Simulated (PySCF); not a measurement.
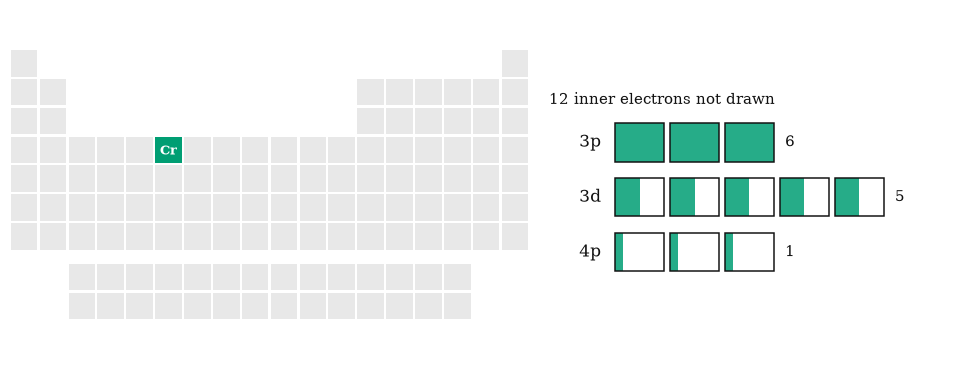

*Left, the place of chromium in the periodic table; right, the outer shells of the nominal configuration: a box for each of the 2l + 1 orbitals, shaded by the share of the shell that is filled, with the electron count at the right.*

Atomic calculation, with input and output: Cr

- system: Cr, configuration 1s2 2s2 2p6 3s2 3p6 3d5 4p1, multiplicity 7.
- method: unrestricted HF, aug-cc-pVQZ-DK, spin-free X2C-1e, Gaussian nucleus (PySCF)

Input file:
```python
from pyscf import gto, scf, dft, mp, cc
import basis_set_exchange as bse
mol = gto.M(atom="Cr 0 0 0", charge=0, spin=6, symmetry="D2h",
            basis=gto.basis.parse(bse.get_basis("aug-cc-pVQZ-DK", elements=["Cr"], fmt="nwchem")),
            nucmod="G")
mf = scf.UHF(mol).sfx2c1e()
mf.irrep_nelec = {'Ag': (5, 3), 'B1g': (1, 0), 'B2g': (1, 0), 'B3g': (1, 0), 'B1u': (2, 2), 'B2u': (3, 2), 'B3u': (2, 2)}
mf.kernel()
```

The script is an equivalent of what the driver set up; the driver started from orbitals of its own, so the log can be shorter than this script's would be, and it computed the properties (radii, ⟨L²⟩, response) afterwards. It held the occupations shell by shell, which the script's counts by irreducible representation don't always enforce.

Hardware: 1 CPU thread, shared host.

Log (extracts):
```
damping factor = 0
level_shift factor = 0
DIIS = <class 'pyscf.scf.diis.CDIIS'>
diis_start_cycle = 1
diis_space = 10
diis_damp = 0
SCF conv_tol = 1e-09
SCF conv_tol_grad = None
number electrons alpha = 15  beta = 9
cycle= 1 E= -1049.55635197547  delta_E= -0.00023  |g|= 0.00426  |ddm|= 0.0244
cycle= 2 E= -1049.55641899745  delta_E= -6.7e-05  |g|= 0.00313  |ddm|= 0.0157
cycle= 3 E= -1049.55647366897  delta_E= -5.47e-05  |g|= 0.00287  |ddm|= 0.0154
cycle= 4 E= -1049.5565326422  delta_E= -5.9e-05  |g|= 0.00243  |ddm|= 0.0184
cycle= 5 E= -1049.55663341064  delta_E= -0.000101  |g|= 0.00162  |ddm|= 0.0466
cycle= 6 E= -1049.55666568883  delta_E= -3.23e-05  |g|= 0.000782  |ddm|= 0.0358
cycle= 7 E= -1049.55666752861  delta_E= -1.84e-06  |g|= 0.000356  |ddm|= 0.00696
cycle= 8 E= -1049.55666796462  delta_E= -4.36e-07  |g|= 0.000131  |ddm|= 0.00439
cycle= 9 E= -1049.55666799076  delta_E= -2.61e-08  |g|= 1.06e-05  |ddm|= 0.00129
cycle= 10 E= -1049.55666799102  delta_E= -2.68e-10  |g|= 3.52e-06  |ddm|= 0.000206
converged SCF energy = -1049.55666799102  <S^2> = 12.000097  2S+1 = 7.0000277
```

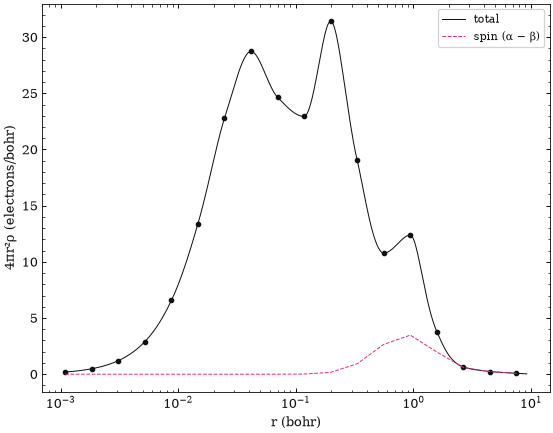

*Spherically averaged radial density 4πr²ρ of the mean field and its spin part; markers are the stored points, which are sparse, and the line is a monotone interpolation between them.*

The largest stored value is 31.4 electrons/bohr at r = 0.20 bohr. Root-mean-square radii of the shells: 2p 0.287, 2s 0.316, 3s 0.973, 3p 1.06, 3d 1.56, 4p 5.68 bohr.

Summary:

```tsv
quantity	value
outcome	converged
total energy	−1049.5567 hartree
⟨S²⟩	12.000
⟨L²⟩	2.07
SCF iterations	10
CPU time	2.9 min (integrals apart)
```

Remarks:

This is not the ground configuration of the species. Caveats: unstable response matrix: no polarizability.
